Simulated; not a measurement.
# BP (honeycomb bilayer): band gap by G0W0 on PBEsol

How far does one-shot GW move the PBEsol gap of BP (honeycomb bilayer)?

Program: an electronic-structure code. Level of theory: PBEsol, then G0W0 on it, plane waves, PAW. Results are calculated unless marked as measured.

In doubt: masses and optical values from hybrid runs of this build are listed as unsure (in some of the runs), which bears on the screening that GW takes from such a start.

## Step 1: The structure

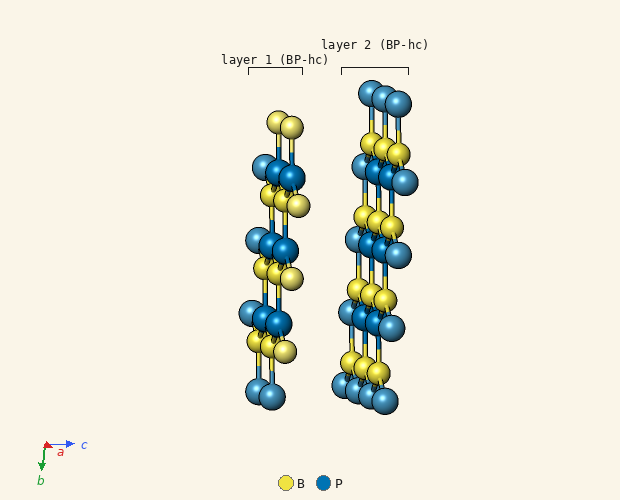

The starting structure, seen from the side, with the c axis across the page (boron yellow, phosphorus blue). 2×3×1 cells are drawn. Some periodic images of atoms are drawn too.

The cell holds 4 atoms: 2 B and 2 P. Its edges and angles: a = 3.191 Å, b = 3.191 Å, c = 30.600 Å, α = 90.0°, β = 90.0°, γ = 120.0°. Regions: layer 1 (BP-hc), 2 atoms (1 B and 1 P); layer 2 (BP-hc), 2 atoms (1 B and 1 P). Vacuum lies along c.

The structure was relaxed with PBEsol-D3(BJ). The runs that relaxed it are not among those shown. The Coulomb interaction is cut off across the vacuum.

The logs state that the PAW files were generated under PBE.

## Step 2: Bands along the symmetry lines

Levels along a band path and on the mesh show where this functional puts the band edges.

This step: DFT, PBEsol, plane waves, PAW; PAW set soft_1.

input.yaml

```yaml
crystal:
  lattice:
    - [3.1908622523, 0.0, 0.0]
    - [-1.5954311262, 2.7633677705, 0.0]
    - [0.0, 0.0, 30.6]
  atoms:
    - { symbol: B, position: [0.3333333333, 0.6666666667, 0.4395685504] }
    - { symbol: P, position: [0.6666666667, 0.3333333333, 0.4399231352] }
    - { symbol: B, position: [0.0, 0.0, 0.5604314496] }
    - { symbol: P, position: [0.6666666667, 0.3333333333, 0.5600768648] }
  periodic: [true, true, false]
kpoints:
  mp_grid: { grid: [9, 9, 1] }
  band_path:
    path:
      - [0, 0, 0]
      - [0.5, 0, 0]
      - [0.3333333333333, 0.3333333333333, 0]
      - [0, 0, 0]
    npoints: 10
hamiltonian:
  xc: pbesol
  pseudopotentials: { kind: paw, paw: { folder: soft_1 }, xc_functional: pbe }
scf:
  occupations: { method: fermi_dirac, width: 0.02 }
  n_extra_bands: 5
output:
  eigenvalues: true
  write_density: true
  write_potential: true
  elf: true
  volumetric_format: npy
```

On the command line:

```console
$ dft run input.yaml --threads 4 --pin off --max-ram 17510MiB --backend cpu --events-out ev --progress --plain --runs-dir out
```

Numbers of over 12 decimals in the logs are rounded to 6 here.

Log:

```text
scf.n_extra_bands = 5 over 8 filled bands (N_el = 16.0): the run solves 13 bands
Engine: dft, x86_64-unknown-linux-gnu
Pseudopotentials: kind: paw
Pseudopotential: B, paw, valence charge 3, recommended cutoff 420 eV (normal), soft_1/B.paw
Pseudopotential: P, paw, valence charge 5, recommended cutoff 420 eV (normal), soft_1/P.paw
Functional definition: PBEsol
  exchange = pbesol_x
  correlation = pbesol_c
Crystal: 4 atoms, lattice volume = 269.816 Å³
Basis set: ecut = 420 eV, 5299 PW (Γ)
Bands: 13, of which v1, the nominal top of the filled ones, is band 8 counted from 1 (7 counted from 0)
Symmetry: 12 space group operations
Space group: P-3m1 (ITA 164), of the structure as read, at distance tolerance 6.5e-5 Å
k-points: 12 of 81
Non-local potential: B, projectors of the file, l = 0: 2, l = 1: 2, l = 2: 1
Non-local potential: P, projectors of the file, l = 0: 2, l = 1: 2, l = 2: 1
PAW form: soft (Blöchl's): semilocal exchange-correlation on the pseudo side does not see the compensation charge
PAW frozen core: B, regenerated for the run's functional, and the local potential with it (the file was generated under x = pbe(κ = 0.804, μ = 0.219515), c = pbe(β = 0.066725))
PAW frozen core: P, regenerated for the run's functional, and the local potential with it (the file was generated under x = pbe(κ = 0.804, μ = 0.219515), c = pbe(β = 0.066725))
PAW one-centre angular grid: B, 110 points (default); XC on 64 Gauss nodes
PAW one-centre angular grid: P, 110 points (default); XC on 64 Gauss nodes
Initial density: superposition of atomic densities (neutral atoms: chi_scale 0, normalization atom)
Initial wavefunctions: pseudopotential atomic-orbital guess
Functional: x = pbesol(κ = 0.804, μ = 0.123457), c = pbesol(β = 0.046)
SCF iter   1: F=—  HF=-1786.929240 eV  |F-HF|=—  |Δ(HF+E_count)|=         —  Δρ=3.92e-2  dr2=4.88e0  ethr=3.10e-3  ⟨swp⟩=14.1  Hψ=2002  notcnv=0
preconditioner: auto → LDOS  [metal: Δε(μ)=0.000 eV  Ē_g=10.769 eV  σ=0.020 eV  W_gap=0.00  n_scr=16 (ndim 8)  ℏωp=9.0 eV  f_vac=0.712  D(μ)=1.23/eV (n_scr^D=8)  β→1.0]
SCF iter   2: F=—  HF=-1785.527116 eV  |F-HF|=—  |Δ(HF+E_count)|=    1.40e0  Δρ=1.98e-2  dr2=1.25e0  ethr=3.10e-3  ⟨swp⟩=5.6  Hψ=596  notcnv=0  defer=12
preconditioner: auto → none  [insulator: Δε(μ)=0.874 eV  Ē_g=10.298 eV  σ=0.020 eV  W_gap=1.00  n_scr=16 (ndim 8)  ℏωp=9.0 eV  f_vac=0.725  D(μ)=0.00/eV (n_scr^D=0)  ε∞_Penn≈1.8  β→0.5]
SCF iter   3: F=—  HF=-1785.241134 eV  |F-HF|=—  |Δ(HF+E_count)|=   2.86e-1  Δρ=2.61e-3  dr2=2.05e-2  ethr=3.10e-3  ⟨swp⟩=3.9  Hψ=466  notcnv=0  defer=10
SCF iter   4: F=—  HF=-1785.247061 eV  |F-HF|=—  |Δ(HF+E_count)|=   5.93e-3  Δρ=1.04e-3  dr2=7.84e-3  ethr=1.28e-4  ⟨swp⟩=4.2  Hψ=407  notcnv=0  defer=10
SCF iter   5: F=—  HF=-1785.247875 eV  |F-HF|=—  |Δ(HF+E_count)|=   8.14e-4  Δρ=5.63e-4  dr2=2.69e-3  ethr=4.90e-5  ⟨swp⟩=4.2  Hψ=362  notcnv=0  defer=10
SCF iter   6: F=—  HF=-1785.247909 eV  |F-HF|=—  |Δ(HF+E_count)|=   3.47e-5  Δρ=2.41e-4  dr2=4.96e-4  ethr=1.68e-5  ⟨swp⟩=3.1  Hψ=250  notcnv=0  defer=10
SCF iter   7: F=—  HF=-1785.247998 eV  |F-HF|=—  |Δ(HF+E_count)|=   8.82e-5  Δρ=4.22e-5  dr2=3.78e-6  ethr=3.10e-6  ⟨swp⟩=3.7  Hψ=318  notcnv=0  defer=10
SCF iter   8: F=—  HF=-1785.248018 eV  |F-HF|=—  |Δ(HF+E_count)|=   2.03e-5  Δρ=1.35e-5  dr2=5.43e-7  ethr=2.36e-8  ⟨swp⟩=3.8  Hψ=347  notcnv=0  defer=10
SCF iter   9: F=—  HF=-1785.248018 eV  |F-HF|=—  |Δ(HF+E_count)|=   4.28e-7  Δρ=3.79e-6  dr2=1.33e-7  ethr=6.25e-10  ⟨swp⟩=14.1  Hψ=1199  notcnv=0
SCF iter  10: F=-1785.248018 eV  HF=-1785.248018 eV  |F-HF|=4.41e-9  |Δ(HF+E_count)|=   2.19e-8  Δρ=1.20e-6  dr2=7.61e-9  ethr=6.25e-10  ⟨swp⟩=2.8  Hψ=349  notcnv=0
SCF 1 converged in 10 iterations: F = -1785.248018 eV  dr2 = 7.61e-9
  greatest PAW one-centre occupation: 0.767 electrons in one spin orbital (limit 2), on the P atom at site 3 (counted from 0), in its partial waves of l = 0
NSCF: frozen V_eff on 31 k-points
WARN: The output density's exchange-correlation potential varies sharply where the density is thin. Do not read a vacuum level from v_tot or v_xc, or from such a field of the output density. On a cell that repeats whose density bears no net charge and no dipole along the vacuum's axis use v_es (v_loc + v_h of the components); under efield.dipole_correction with no amplitude use v_es + v_field, which holds any externa [...]
SCF converged after 10 iterations
Free energy (F): -1785.248018 eV
Harris-Foulkes:  -1785.248018 eV  (|F-HF|=4.41e-9)
Internal energy: -1785.247981 eV  (E = F + TS)
E sigma→0 (E₀):  -1785.248000 eV
Entropy (-TS):   -0.000037 eV (-0.009 meV/atom)
Fermi energy:    -4.515102 eV
--- Per-component energies (eV) ---
  E_band       = -179.981221
  E_kinetic    = 236.298145
  E_local      = -14581.505872  (includes V_loc(G=0)·N_el)
  E_nonlocal   = 81.861553
  E_hartree    = 7150.811838
  E_xc         = -208.495579
  E_vxc        = -197.555474  (∫ρ·V_xc dr)
  E_paw        = -1236.723169  (= ΣΔE_a)
  E_vpaw       = -20.707785  (= ΣTr[D̂ρ^β])
  E_aug_tail   = 0.000012  (compensation charges beyond the density's cutoff)
  E_ewald      = 6772.383478
  E_core_change = 0.121614  (= ΣΔE_core)
  E_smearing   = -0.000037  (= −TS)
  E_closure    = 0.000000  (closes the sum)
  Σ components = -1785.248018   (vs F -1785.248018, Δ=0.00e0)
--- Band table (eV; the first three rows and the last of 12) ---
  k-point 0: bands = [... 4 lower, -6.8184, -6.8184, -6.7917, -6.7917, -1.4401 (-1.4401°), -0.5602, -0.5194, -0.5194, ... 1 higher]
  k-point 1: bands = [... 4 lower, -7.7456, -7.6855, -7.1833, -7.1360, -1.2772 (-1.2772°), -0.8344 (-0.8345°), -0.7943 (-0.7943°), -0.3091, ... 1 higher]
  k-point 2: bands = [... 4 lower, -9.2214, -8.0216, -7.8913, -7.8269, -1.6060, -1.3975, -0.4642 (-0.4643°), 0.1869, ... 1 higher]
  k-point 11: bands = [... 4 lower, -11.5742, -11.5742, -5.7713, -4.6341, -4.3822, -4.3822, 1.1112, 1.1112, ... 1 higher]
  ° read free of the cell's end (the report's vacuum.weakly_bound_levels)
```

Run time: 1.4 s. Hardware: 4 threads of Intel Xeon 6975P-C (Granite Rapids), shared host; peak memory 0.55 GiB; 4.8 s of CPU time.

This step gave:

* filled bands: 8
* gap: 0.2519 eV
* valence top at: K
* conduction bottom at: K
* least direct gap: 0.2519 eV
* cell height: 30.60 Å
* thickness between outer atoms: 3.698 Å
* ionisation potential (top face): 4.634 eV
* electron affinity (top face): 4.382 eV

Over mesh and path the gap is 0.252 eV, direct, at k = (0.333, 0.333, 0.000). The program's warnings for this run: xc potential rough in thin density.

The electronic bands at the labelled points (eV, zero at the top of the highest nominally filled band; v1 is the highest filled band, c1 the lowest empty one):

```csv
point,v4,v3,v2,v1,c1,c2,c3,c4
Γ,-2.18,-2.18,-2.16,-2.16,3.19,4.07,4.11,4.11
M,-4.24,-4.17,-2.11,-1.31,0.64,1.18,2.19,2.43
K,-6.94,-6.94,-1.14,0.00,0.25,0.25,5.75,5.75
Γ,-2.18,-2.18,-2.16,-2.16,3.19,4.07,4.11,4.11
```

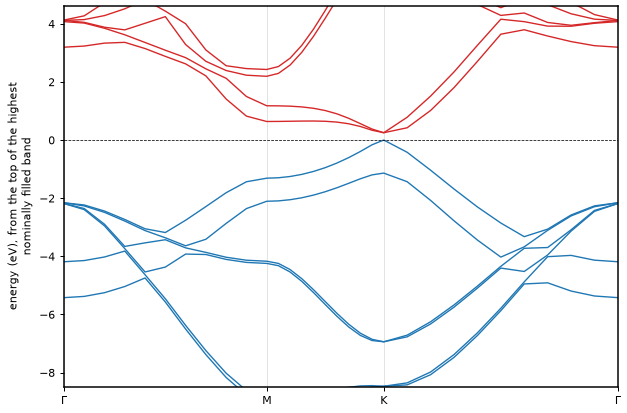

Electronic bands along the path; lines of filled and empty bands in two colours.

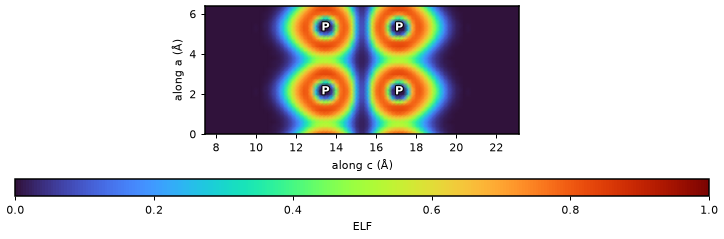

ELF in the ca plane at fractional y = 0.333, with atoms of P within 0.2 Å of it. It is the smooth field of the valence electrons, not physical close to the nuclei. The far vacuum is left out of the map.

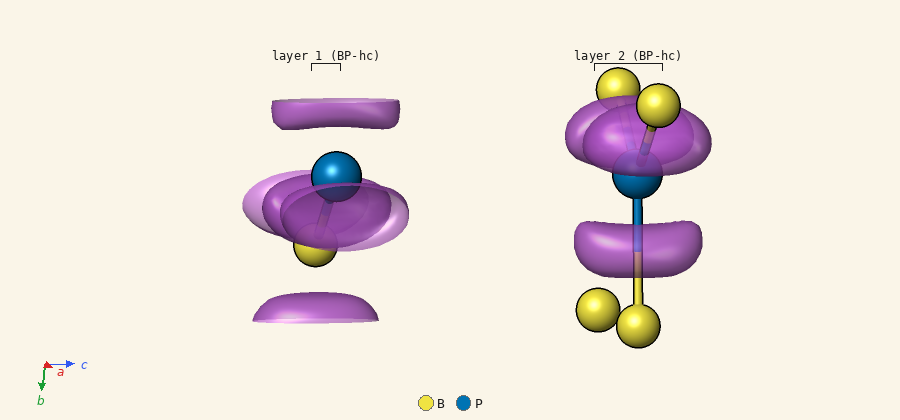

Surface of ELF = 0.85. Bonds to atoms that aren't drawn are left out.

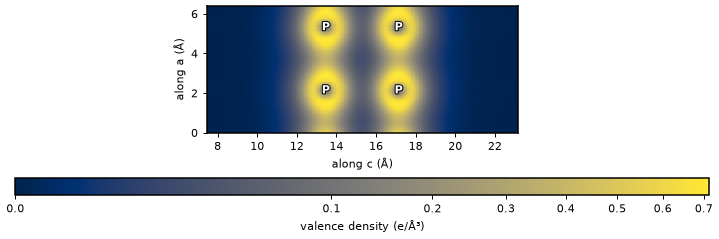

Valence density in the ca plane at fractional y = 0.333, with atoms of P within 0.2 Å of it. It is the smooth field of the valence electrons, not physical close to the nuclei. The colour scale is stretched toward low values. The far vacuum is left out of the map.

## Step 3: One-shot GW

G0W0 replaces the xc potential by a self-energy built once from the orbitals of the start. Levels are corrected in the window of bands that the input names, at points of the mesh.

This step: G0W0 on PBEsol, plane waves, PAW; PAW set soft_1.

input.yaml, the sections that differ from step 2:

```yaml
kpoints:
  mp_grid: { grid: [6, 6, 1] }
scf:
  occupations: { method: fixed }
  convergence: { dr2_threshold: 1.0e-10 }
gw:
  n_empty_bands: 397
  ecut_chi: 75.0
  qp_bands: [v2, c2]
  qp_kpoints: band_edges
  screening: { model: contour_deformation }
# crystal, hamiltonian: as in step 2
# output: removed
```

Log:

```text
[...]
Crystal: 4 atoms, lattice volume = 269.816 Å³
Basis set: ecut = 420 eV, 5299 PW (Γ)
Bands: 12, of which v1, the nominal top of the filled ones, is band 8 counted from 1 (7 counted from 0)
[... 1 set-up line as in the run before ...]
[...]
k-points: 7 of 36
[...]
SCF iter   1: F=—  HF=-1786.898436 eV  |F-HF|=—  |Δ(HF+E_count)|=         —  Δρ=3.92e-2  dr2=4.89e0  ethr=3.10e-3  ⟨swp⟩=7.4  Hψ=691  notcnv=0  defer=11
[...]
SCF iter  11: F=-1785.219919 eV  HF=-1785.219919 eV  |F-HF|=4.55e-13  |Δ(HF+E_count)|=  1.03e-10  Δρ=3.46e-8  dr2=4.09e-12  ethr=1.00e-12  ⟨swp⟩=14.0  Hψ=691  notcnv=0
SCF 1 converged in 11 iterations: F = -1785.219919 eV  dr2 = 4.09e-12
[...]
NSCF: frozen V_eff on 7 k-points
G₀W₀ screening: q 1/7
[... further progress lines ...]
SCF converged after 11 iterations
Free energy (F): -1785.219919 eV
[...]
Internal energy: -1785.219919 eV  (E = F + TS)
E sigma→0 (E₀):  -1785.219919 eV
Fermi energy:    -4.627123 eV
[...]
--- Band table (eV; the first three rows and the last of 7) ---
  k-point 0: bands = [... 4 lower, -6.8240, -6.8240, -6.7974, -6.7974, -1.4422 (-1.4422°), -0.5612, -0.5222, -0.5222]
  k-point 1: bands = [... 4 lower, -8.5832, -8.3699, -7.5349, -7.4775, -1.3307 (-1.3307°), -1.1029 (-1.1029°), -0.7977, -0.0225]
  k-point 2: bands = [... 4 lower, -8.5069, -8.4347, -8.2252, -7.0856, -2.2177, -2.0605, -1.8300, -1.2484]
  k-point 6: bands = [... 4 lower, -11.5793, -11.5793, -5.7657, -4.6271, -4.3949, -4.3949, 1.1070, 1.1070]
  ° read free of the cell's end (the report's vacuum.weakly_bound_levels)
--- G₀W₀: contour deformation, 8 samples at zero and on the imaginary axis and 2 off it, 36 q-points, 397 empty bands' worth ---
  eigenvalues of the whole cell's RPA ε∞ on this k-mesh (on a slab, of 1 + 4πα/V) = 1.1703, 166.6009, 166.6009; static W/v taken at q = 0 is 0.139150
  gw.qp_kpoints: band_edges: 4 of 7 stored k-points solved, in 1 pass; an edge of the gap read off the rows below is read off those points alone
    valence top: of the k-points left out ik 5 came nearest to being solved in a further pass, in band 8 (counted from 1, as in the quasiparticle table): it holds the edge there only if its correction is more favourable than any solved in that band by at least 1.345 eV; those differ by 0.098 eV
    conduction bottom: of the k-points left out ik 5 came nearest to being solved in a further pass, in band 9 (counted from 1, as in the quasiparticle table): it holds the edge there only if its correction is more favourable than any solved in that band by at least 0.671 eV; those differ by 0.420 eV
  `?` marks the rows in doubt; gw_qp.tsv's column doubts and the gw_qp event give each row's grounds
    ik  band        ε_KS         Σx   Σc(E_QP)       V_xc       Z   E_QP_lin       E_QP  E_QP is
     0     7     -6.7974   -17.8026     2.5177   -15.1691  0.5850    -6.9162    -6.9132  root ?
     0     8     -6.7974   -17.8026     2.5177   -15.1691  0.5850    -6.9162    -6.9132  root ?
     0     9     -1.4422    -2.7056    -3.2484    -5.8246  0.6411    -1.5674    -1.5716  root
     0    10     -0.5612    -1.0487    -2.1627    -2.9406  0.6640    -0.7953    -0.8319  root
     1     7     -7.5349   -17.7713     2.7498   -14.8942  0.5689    -7.6666    -7.6622  root ?
     1     8     -7.4775   -17.8095     2.7236   -14.9560  0.5770    -7.6113    -7.6074  root ?
     1     9     -1.3307    -6.8204    -4.6978   -11.8088  0.5973    -1.0161    -1.0401  root ?
     1    10     -1.1029    -7.6756    -5.0071   -13.0244  0.5691    -0.7322    -0.7612  root ?
     3     7     -6.7396   -13.7895     1.7625   -11.9090  0.6919    -6.8387    -6.8576  root ?
     3     8     -5.9496   -13.2055     1.1266   -12.0071  0.5919    -6.0220    -6.0213  root ?
     3     9     -3.9982    -7.7400    -3.4065   -11.2121  0.6051    -3.9319    -3.9326  root
     3    10     -3.4637    -7.2035    -3.9476   -11.2500  0.5619    -3.3628    -3.3648  root ?
     6     7     -5.7657   -13.5810     1.0399   -12.4173  0.5541    -5.8925    -5.8895  root ?
     6     8     -4.6271   -13.7432     0.4654   -13.2460  0.6024    -4.6590    -4.6589  root
     6     9     -4.3949    -7.5789    -3.3739   -11.0494  0.5891    -4.2964    -4.2984  root ?
     6    10     -4.3949    -7.5789    -3.3739   -11.0494  0.5891    -4.2964    -4.2984  root ?
```

Run time: 25 s. Hardware: 4 threads; peak memory 2.1 GiB; 97 s of CPU time.

Numbers from this step:

```
bands summed                                    : 405
plane waves in the screening matrix             : 379
q-points in the mesh                            : 36
G0W0 gap over the corrected points              : 0.3606 eV
k of the valence top                            : 0.3333, 0.3333, 0
k of the conduction bottom                      : 0.3333, 0.3333, 0
starting gap on the mesh                        : 0.2322 eV
Z at the valence top                            : 0.6024
Z at the conduction bottom                      : 0.5891
least direct G0W0 gap over the corrected points : 0.3606 eV
```

Over 4 of 7 irreducible mesh points the G0W0 gap is 0.361 eV, direct, at k = (0.333, 0.333, 0.000). The PBEsol gap of this run on the mesh is 0.232 eV. The two states that bound the G0W0 gap lie that far apart at the start, so the correction of the gap is 0.361 − 0.232 = +0.129 eV. The start of this run differs from the step before in mesh (9×9×1 and 6×6×1) and occupations. The program marks 12 of the 16 corrected levels as in doubt (Z under floor, Σc rises), among them the conduction bottom.

Labels follow the order of the start: v1 is the top filled band, c1 the lowest empty one; levels that stay degenerate share a row, the window can cut a multiplet, doubted levels are not marked in this list, bands outside the window were not corrected, and the list may be a part of the corrected levels. Levels before and after the correction, in eV, zero at the valence-band top of each column:

```csv
,conduction bottom,valence top
Kohn-Sham,0.23,0.00
G0W0,0.36,0.00
```

```csv
,level,occupation,energy (eV)
Kohn-Sham,(0.333 0.333 0) v2,2,-1.139
Kohn-Sham,(0.333 0.333 0) v1,2,0.000
Kohn-Sham,(0.333 0.333 0) c1-c2,0,0.232
G0W0,(0.333 0.333 0) v2,2,-1.231
G0W0,(0.333 0.333 0) v1,2,0.000
G0W0,(0.333 0.333 0) c1-c2,0,0.361
```

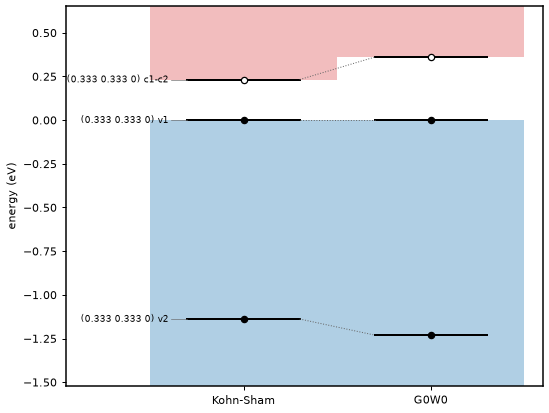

Levels before and after the correction. Shaded: valence and conduction bands. Filled marks are occupied levels, open marks empty ones.

The parts of the quasiparticle energy for the two states that bound the G0W0 gap, in eV on the run's own scale (QP = start + Σx + Σc − Vxc, with Σc at the quasiparticle energy):

```csv
edge,k,band,start,Σx,Σc,Vxc,Z,QP
valence top,"(0.333, 0.333, 0.000)",8,−4.627,−13.743,0.465,−13.246,0.602,−4.659
conduction bottom,"(0.333, 0.333, 0.000)",9,−4.395,−7.579,−3.374,−11.049,0.589,−4.298
```

## Step 4: Side by side

Each gap is the least one over the points named; times are wall times on shared hosts, not benchmarks. A G0W0 time includes the run's own self-consistent start. Rows marked * are further runs, not shown as steps, whose inputs differ from the G0W0 step on the same start in the columns given; solver thresholds can differ too. Rows marked ? have an edge level that the program doubts.

```csv
level,mesh,"files, cutoff","bands summed, screening",points,gap (eV),valence top,conduction bottom,least direct gap (eV),time
PBEsol,9×9×1,"soft_1 PAW, 420 eV",-,mesh and path,0.252,"(0.333, 0.333, 0.000)","(0.333, 0.333, 0.000)",0.252,1.4 s
G0W0@PBEsol*?,6×6×1,"soft_1 PAW, 420 eV","168, 41 eV",5 of 7 irreducible mesh points,0.315,"(0.333, 0.333, 0.000)","(0.333, 0.333, 0.000)",0.315,6.9 s
G0W0@PBEsol?,6×6×1,"soft_1 PAW, 420 eV","405, 75 eV",4 of 7 irreducible mesh points,0.361,"(0.333, 0.333, 0.000)","(0.333, 0.333, 0.000)",0.361,25 s
```

## Step 5: Results

```
PBEsol gap over mesh and path                       : 0.252 eV, direct, at k = (0.333, 0.333, 0.000)
G0W0@PBEsol gap over 4 of 7 irreducible mesh points : 0.361 eV, direct, at k = (0.333, 0.333, 0.000)
GW settings                                         : 6×6×1 mesh, 397 empty bands, screening to 75 eV, PAW set soft_1 files
known limits                                        : finite bands, screening cutoff and k mesh; no spin-orbit coupling in G0W0
```

What this shows: Over 4 of 7 irreducible mesh points the G0W0 gap is 0.361 eV, direct, at k = (0.333, 0.333, 0.000). The PBEsol gap of this run on the mesh is 0.232 eV. The two states that bound the G0W0 gap lie that far apart at the start, so the correction of the gap is 0.361 − 0.232 = +0.129 eV. The valence state moves by −4.659 − (−4.627) = −0.032 eV and the conduction state by −4.298 − (−4.395) = +0.097 eV, on the run's own scale; how far single levels stand from their limit in bands is not shown. Both edges that PBEsol shows over mesh and path lie at k points where levels were corrected. Levels at other points were not corrected, so a lower G0W0 gap elsewhere in the zone is not ruled out. From 168 bands and 41 eV to 405 bands and 75 eV the gap moves by 0.361 − 0.315 = +0.046 eV; bands and screening cutoff rise together, so their parts are not told apart. Two runs can't test a law of convergence, so the limit is not known. G0W0 on other starts in this series, not shown as steps and not all at these settings: 0.671 eV on HSE06 (6×6×1, soft_1 PAW, 192 bands, 45 eV). For the G0W0 step: the program marks 12 of the 16 corrected levels as in doubt (Z under floor, Σc rises), among them the conduction bottom. The G0W0 runs are scalar-relativistic. No pair of G0W0 runs that differ in the mesh alone is shown (6×6×1 is a supercell whose nearest images lie 19 Å apart), so the error from the mesh is not known here. G0W0 is shown with one set of atomic data (soft_1 PAW), so the error from the files is not known here.

[Paths, hosts, dates, memory and timing lines, banners, echoed tables and standing remarks are left out of the program output.]

[Logs are printed without paths, hosts, clocks, repeated set-up lines and the standing remarks that a program may print on its own settings, such as how far it seeks lower states.]

[Runs of the session that timed out or met a known fault of the program may be left out.]

[Cells called generated may have been cut or substituted from an entry of the Crystallography Open Database or the Materials Project.]

[Hosts, paths, dates, database ids (printed as entryN), source tags and the programs' standing remarks are cut or masked in the printed files.]
